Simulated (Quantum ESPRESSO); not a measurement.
# PbSe (Clausthalite): from the cell to the phonon bands

How does PbSe (Clausthalite) vibrate, and is this structure a minimum?

Method: DFT LDA, scalar-relativistic, plane waves, GBRV ultrasoft pseudopotentials, in Quantum ESPRESSO 7.5.

**1. The starting structure**

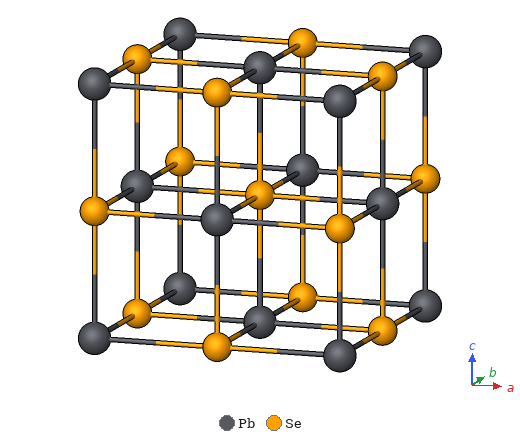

The cell as given, slightly off an axis (lead dark grey, selenium orange). This picture shows the conventional cell, with its axes. Some periodic images of atoms are drawn too.

**2. A first look**

Before anything dear is run, a loose run with smearing shows whether this is a metal and how far the cell is from rest.

The input, probe.in:

```
 &control
    calculation='scf',
    prefix='x',
    outdir='./tmp',
    pseudo_dir='./pseudo',
    tprnfor=.true.,
    tstress=.true.,
    verbosity='high',
 /
 &system
    ibrav=2,
    celldm(1)=11.56758053,
    nat=2,
    ntyp=2,
    ecutwfc=40.0,
    ecutrho=240.0,
    occupations='smearing',
    smearing='gaussian',
    degauss=0.01,
 /
 &electrons
    conv_thr=1.0d-07,
    mixing_beta=0.7,
    electron_maxstep=100,
 /
ATOMIC_SPECIES
 Pb    207.2000  Pb.upf
 Se     78.9710  Se.upf
ATOMIC_POSITIONS crystal
 Pb     0.000000000   0.000000000   0.000000000
 Se     0.500000000   0.500000000   0.500000000
K_POINTS automatic
 6 6 6 0 0 0
```

On the command line:

```sh
$ OMP_NUM_THREADS=1 mpirun -n 4 pw.x -nk 4 -in probe.in > probe.out
```

The program printed:

```text
[banners, grids, parts of the stress and lines that vanish by symmetry left out]
Program PWSCF v.7.5
     bravais-lattice index     =            2
     lattice parameter (alat)  =      11.5676  a.u.
[...]
kinetic-energy cutoff     =      40.0000  Ry
     charge density cutoff     =     240.0000  Ry
     scf convergence threshold =      1.0E-07
[...]
Exchange-correlation= SLA  PZ   NOGX NOGC
                           (   1   1   0   0   0   0   0)
[...]
48 Sym. Ops., with inversion, found
[...]
(     0          1          0      )
                  (     0          0          1      )
[...]
(  0.0000000  1.0000000  0.0000000 )
                  (  0.0000000  0.0000000  1.0000000 )
[...]
(     1          0         -1      )
                  (     0          0         -1      )
[...]
(  0.0000000 -1.0000000  0.0000000 )
[...]
(     0          1         -1      )
                  (     0          1          0      )
[...]
( -1.0000000  0.0000000  0.0000000 )
                  (  0.0000000  1.0000000  0.0000000 )
[...]
number of k points=    16  Gaussian smearing, width (Ry)=  0.0100
[...]
End of self-consistent calculation
[...]
the Fermi energy is     7.9064 ev
!    total energy              =    -207.29383130 Ry
[...]
convergence has been achieved in   7 iterations
[...]
atom    1 type  1   force =    -0.00000000    0.00000000   -0.00000000
     atom    2 type  2   force =     0.00000000    0.00000000    0.00000000
[...]
Total force =     0.000000     Total SCF correction =     0.000000
[...]
total   stress  (Ry/bohr**3)                   (kbar)     P=      -23.12
[...]
XML data file, charge density, pseudopotentials, collected wavefunctions

   JOB DONE.
```

Wall time 5.2 s (4 MPI ranks of Arm Neoverse V1, shared host); 17 s of CPU time.

This step gave:

- volume per atom: 28.67 Å³
- pressure: -2.312 GPa
- gap on the k-mesh: 0.1883 eV

A gap of 0.19 eV on this mesh is too small to trust, so smearing is kept; the start stands at -2.3 GPa.

**3. Relaxation**

The relaxation runs at a cutoff a fifth above that of the response, since stress converges more slowly with the basis than frequencies do. Forces and stress are brought to rest with tight thresholds.

The input, relax.in:

```
 &control
    calculation='vc-relax',
    prefix='x',
    outdir='./tmp',
    pseudo_dir='./pseudo',
    tprnfor=.true.,
    tstress=.true.,
    forc_conv_thr=2.0d-05,
    etot_conv_thr=1.0d-07,
    nstep=40,
 /
 &system
    ibrav=2,
    celldm(1)=11.56758053,
    nat=2,
    ntyp=2,
    ecutwfc=48,
    ecutrho=288.0,
    occupations='smearing',
    smearing='gaussian',
    degauss=0.002,
 /
 &electrons
    conv_thr=1.0d-11,
    mixing_beta=0.7,
    electron_maxstep=100,
 /
 &ions
 /
 &cell
    press_conv_thr=0.2,
 /
ATOMIC_SPECIES
 Pb    207.2000  Pb.upf
 Se     78.9710  Se.upf
ATOMIC_POSITIONS crystal
 Pb     0.000000000   0.000000000   0.000000000
 Se     0.500000000   0.500000000   0.500000000
K_POINTS automatic
 10 10 10 0 0 0
```

On the command line:

```sh
$ OMP_NUM_THREADS=1 mpirun -n 4 pw.x -nk 4 -in relax.in > relax.out
```

The program printed:

```text
[banners, grids, parts of the stress and lines that vanish by symmetry left out]
[banner, memory and clock lines left out]
Program PWSCF v.7.5

[...]
kinetic-energy cutoff     =      48.0000  Ry
     charge density cutoff     =     288.0000  Ry
     scf convergence threshold =      1.0E-11
[...]
energy convergence thresh.=      1.0E-07
     force convergence thresh. =      2.0E-05
     press convergence thresh. =      2.0E-01
     Exchange-correlation= SLA  PZ   NOGX NOGC
                           (   1   1   0   0   0   0   0)
[...]
48 Sym. Ops., with inversion, found
[...]
number of k points=    47  Gaussian smearing, width (Ry)=  0.0020
[...]
c_bands:  1 eigenvalues not converged
[...]
End of self-consistent calculation
[...]
the Fermi energy is     7.9097 ev
!    total energy              =    -207.29381538 Ry
[...]
convergence has been achieved in  12 iterations
[...]
atom    1 type  1   force =     0.00000000    0.00000000    0.00000000
     atom    2 type  2   force =     0.00000000    0.00000000    0.00000000
     Total force =     0.000000     Total SCF correction =     0.000000
[...]
total   stress  (Ry/bohr**3)                   (kbar)     P=      -22.45
[...]
number of bfgs steps    =   0
[...]
CELL_PARAMETERS (alat= 11.56758053)
[...]
ATOMIC_POSITIONS (crystal)
Pb               0.0000000000        0.0000000000        0.0000000000
Se               0.5000000000        0.5000000000        0.5000000000
[...]
New effective cutoffs (rho, wfc):  290.16   48.36
[...]
End of self-consistent calculation
[...]
the Fermi energy is     8.0790 ev
!    total energy              =    -207.29440182 Ry
[...]
convergence has been achieved in   8 iterations
[...]
atom    1 type  1   force =     0.00000000    0.00000000   -0.00000000
     atom    2 type  2   force =    -0.00000000   -0.00000000    0.00000000
     Total force =     0.000000     Total SCF correction =     0.000000
[...]
total   stress  (Ry/bohr**3)                   (kbar)     P=      -16.70
[...]
number of bfgs steps    =   1
[...]
CELL_PARAMETERS (alat= 11.56758053)
[...]
ATOMIC_POSITIONS (crystal)
Pb              -0.0000000000        0.0000000000        0.0000000000
Se               0.5000000000        0.5000000000        0.5000000000
[...]
New effective cutoffs (rho, wfc):  293.53   48.93
[...]
End of self-consistent calculation
[...]
the Fermi energy is     8.3383 ev
!    total energy              =    -207.29494288 Ry
[...]
convergence has been achieved in  10 iterations
[...]
atom    1 type  1   force =    -0.00000000   -0.00000000   -0.00000000
     atom    2 type  2   force =    -0.00000000   -0.00000000    0.00000000
     Total force =     0.000000     Total SCF correction =     0.000000
[...]
total   stress  (Ry/bohr**3)                   (kbar)     P=       -7.44
[...]
number of bfgs steps    =   2
[...]
CELL_PARAMETERS (alat= 11.56758053)
[...]
ATOMIC_POSITIONS (crystal)
[...]
New effective cutoffs (rho, wfc):  296.22   49.37
[...]
End of self-consistent calculation
[...]
the Fermi energy is     8.5471 ev
!    total energy              =    -207.29505728 Ry
[...]
convergence has been achieved in   9 iterations
[...]
atom    1 type  1   force =    -0.00000000   -0.00000000    0.00000000
     atom    2 type  2   force =     0.00000000    0.00000000   -0.00000000
     Total force =     0.000000     Total SCF correction =     0.000000
[...]
total   stress  (Ry/bohr**3)                   (kbar)     P=        0.31
[...]
number of bfgs steps    =   3
[...]
CELL_PARAMETERS (alat= 11.56758053)
[...]
ATOMIC_POSITIONS (crystal)
[...]
New effective cutoffs (rho, wfc):  296.11   49.36
[...]
End of self-consistent calculation
[...]
the Fermi energy is     8.5388 ev
!    total energy              =    -207.29505749 Ry
[...]
convergence has been achieved in   6 iterations
[...]
atom    1 type  1   force =     0.00000000    0.00000000    0.00000000
     atom    2 type  2   force =    -0.00000000    0.00000000    0.00000000
     Total force =     0.000000     Total SCF correction =     0.000000
[...]
total   stress  (Ry/bohr**3)                   (kbar)     P=       -0.00
[...]
number of bfgs steps    =   4
[...]
small trust_radius: resetting bfgs history
[...]
CELL_PARAMETERS (alat= 11.56758053)
[...]
ATOMIC_POSITIONS (crystal)
[...]
New effective cutoffs (rho, wfc):  296.11   49.36
[...]
End of self-consistent calculation
[...]
the Fermi energy is     8.5388 ev
!    total energy              =    -207.29505749 Ry
[...]
convergence has been achieved in   3 iterations
[...]
atom    1 type  1   force =    -0.00000000   -0.00000000    0.00000000
     atom    2 type  2   force =     0.00000000    0.00000000   -0.00000000
     Total force =     0.000000     Total SCF correction =     0.000000
[...]
total   stress  (Ry/bohr**3)                   (kbar)     P=       -0.00
[...]
bfgs converged in   6 scf cycles and   5 bfgs steps
[...]
End of BFGS Geometry Optimization
     Final enthalpy           =    -207.2950574902 Ry
     File ./tmp/x.bfgs deleted, as requested
[...]
CELL_PARAMETERS (alat= 11.56758053)
[...]
ATOMIC_POSITIONS (crystal)
Pb              -0.0000000000        0.0000000000        0.0000000000
Se               0.5000000000        0.5000000000        0.5000000000
[...]
Final scf calculation at the relaxed structure.
[...]
kinetic-energy cutoff     =      48.0000  Ry
     charge density cutoff     =     288.0000  Ry
     scf convergence threshold =      1.0E-13
[...]
press convergence thresh. =      2.0E-01
     Exchange-correlation= SLA  PZ   NOGX NOGC
                           (   1   1   0   0   0   0   0)
[...]
48 Sym. Ops., with inversion, found
[...]
number of k points=    47  Gaussian smearing, width (Ry)=  0.0020
[...]
c_bands:  1 eigenvalues not converged
     c_bands:  1 eigenvalues not converged
     c_bands:  1 eigenvalues not converged
[...]
c_bands:  1 eigenvalues not converged
[...]
c_bands:  1 eigenvalues not converged
[...]
End of self-consistent calculation
[...]
the Fermi energy is     8.5388 ev
!    total energy              =    -207.29501347 Ry
[...]
convergence has been achieved in  11 iterations
[...]
atom    1 type  1   force =     0.00000000   -0.00000000    0.00000000
     atom    2 type  2   force =     0.00000000    0.00000000    0.00000000
     Total force =     0.000000     Total SCF correction =     0.000000
[...]
total   stress  (Ry/bohr**3)                   (kbar)     P=       -0.10
[...]
XML data file, charge density, pseudopotentials, collected wavefunctions
```

Elapsed: 2.1 min, on 4 MPI ranks; 6 min of CPU time.

Relaxation path:

```
step  energy less that of the first step (eV)  largest force (eV/Å)  pressure (GPa)  volume (Å³)
   1                                   0.0000                0.0000           -2.25        57.34
   2                                  -0.0080                0.0000           -1.67        56.69
   3                                  -0.0153                0.0000           -0.74        55.72
   4                                  -0.0169                0.0000            0.03        54.96
   5                                  -0.0169                0.0000            0.00        54.99
   6                                  -0.0169                0.0000            0.00        54.99
   7                                  -0.0163                0.0000           -0.01        54.99
```

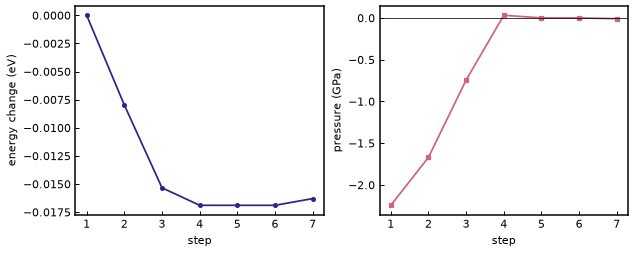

Energy and pressure along the relaxation.

```
conventional cell, symmetrised  before  after  change
                         a (Å)   6.121  6.036  -1.4 %
                         b (Å)   6.121  6.036  -1.4 %
                         c (Å)   6.121  6.036  -1.4 %
              volume (Å³/atom)   28.67  27.49  -4.1 %
```

Final coordinates:

```cif
data_structure
_symmetry_space_group_name_H-M 'P 1'
_symmetry_Int_Tables_number 1
_cell_length_a 4.2684
_cell_length_b 4.2684
_cell_length_c 4.2684
_cell_angle_alpha 60.000
_cell_angle_beta 60.000
_cell_angle_gamma 60.000
_cell_volume 54.99
loop_
_atom_site_label
_atom_site_type_symbol
_atom_site_fract_x
_atom_site_fract_y
_atom_site_fract_z
_atom_site_occupancy
Pb1 Pb 0.00000 0.00000 0.00000 1
Se2 Se 0.50000 0.50000 0.50000 1
```

The last row of the table of steps is pw.x's closing run on a basis chosen anew for the final cell, so its energy can jump.

Numbers from this step:

* volume per atom: 27.49 Å³
* pressure: -0.01 GPa
* gap on the k-mesh: 0.04210 eV

The volume changes by -4.1 % from the cell with which this run began.

**4. Self-consistent run for the response**

Perturbation theory inherits every error of the wavefunctions, so the threshold is set near the limit of the arithmetic. Smearing stays on, as the first look found no gap above 0.3 eV.

The input, scf.in:

```
 &control
    calculation='scf',
    prefix='x',
    outdir='./tmp',
    pseudo_dir='./pseudo',
    tprnfor=.true.,
    tstress=.true.,
 /
 &system
    ibrav=2,
    celldm(1)=11.40714821,
    nat=2,
    ntyp=2,
    ecutwfc=40.0,
    ecutrho=240.0,
    occupations='smearing',
    smearing='gaussian',
    degauss=0.002,
 /
 &electrons
    conv_thr=1.0d-12,
    mixing_beta=0.7,
    electron_maxstep=100,
 /
ATOMIC_SPECIES
 Pb    207.2000  Pb.upf
 Se     78.9710  Se.upf
ATOMIC_POSITIONS crystal
 Pb     0.000000000   0.000000000   0.000000000
 Se     0.500000000   0.500000000   0.500000000
K_POINTS automatic
 10 10 10 0 0 0
```

On the command line:

```sh
$ OMP_NUM_THREADS=1 mpirun -n 4 pw.x -nk 4 -in scf.in > scf.out
```

The program printed:

```text
[banners, grids, parts of the stress and lines that vanish by symmetry left out]
[banner, memory and clock lines left out]
Program PWSCF v.7.5

[...]
kinetic-energy cutoff     =      40.0000  Ry
     charge density cutoff     =     240.0000  Ry
     scf convergence threshold =      1.0E-12
[...]
Exchange-correlation= SLA  PZ   NOGX NOGC
                           (   1   1   0   0   0   0   0)
[...]
48 Sym. Ops., with inversion, found
[...]
number of k points=    47  Gaussian smearing, width (Ry)=  0.0020
[...]
End of self-consistent calculation
[...]
the Fermi energy is     8.5389 ev
!    total energy              =    -207.29465693 Ry
[...]
convergence has been achieved in  23 iterations
[...]
atom    1 type  1   force =     0.00000000    0.00000000    0.00000000
     atom    2 type  2   force =     0.00000000    0.00000000    0.00000000
     Total force =     0.000000     Total SCF correction =     0.000000
[...]
total   stress  (Ry/bohr**3)                   (kbar)     P=        0.04
[...]
XML data file, charge density, pseudopotentials, collected wavefunctions
```

Elapsed: 43 s, on 4 MPI ranks.

Read from the output:

```
pressure          : 0.004 GPa
gap on the k-mesh : 0.04200 eV
```

The cell stands at 0.004 GPa, close enough for phonons.

(Part 1 of 3 ends here.)

[Host names and launcher messages were left out of these logs when they were recorded.]

[Logs are printed without paths, hosts, clocks, repeated set-up lines and the standing remarks that a program may print on its own settings, such as how far it seeks lower states.]

[Hosts, paths, dates, database ids (printed as entryN), source tags and the programs' standing remarks are cut or masked in the printed files.]
